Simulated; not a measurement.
# STM images of two layers of F-SnSn-F chair

Constant-current images of two layers of F-SnSn-F chair, simulated with PBE-D3(BJ), 18 × 18 k-points in the plane, at a sample bias of −2 V and +2 V. Heights count from the topmost atom.

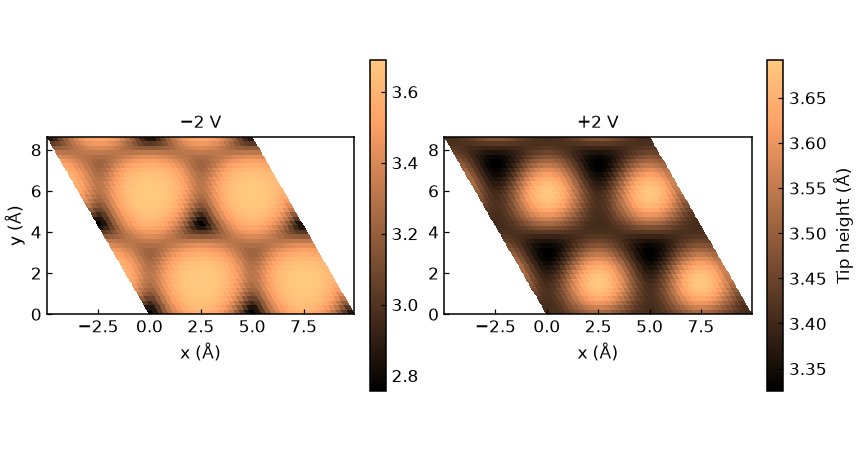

At −2 V, where electrons tunnel out of filled states of the sample, the tip stands highest over an F atom of the outermost layer, and its height varies by 0.93 Å. At +2 V, where electrons tunnel into empty states of the sample, the tip stands highest over an F atom of the outermost layer, and its height varies by 0.37 Å. Both polarities show the maximum at the same kind of site. The images rest on the density of states at the tip's centre (Tersoff–Hamann), without a real tip's shape or forces. Whether such a sheet can be made isn't tested here.

Cost of the run (SCF and DOS, PBE-D3(BJ), SnF, 8 atoms, k-mesh 18×18×1, cutoff 600 eV): 82 s of wall time on 4 threads of Arm Neoverse V1, shared host.
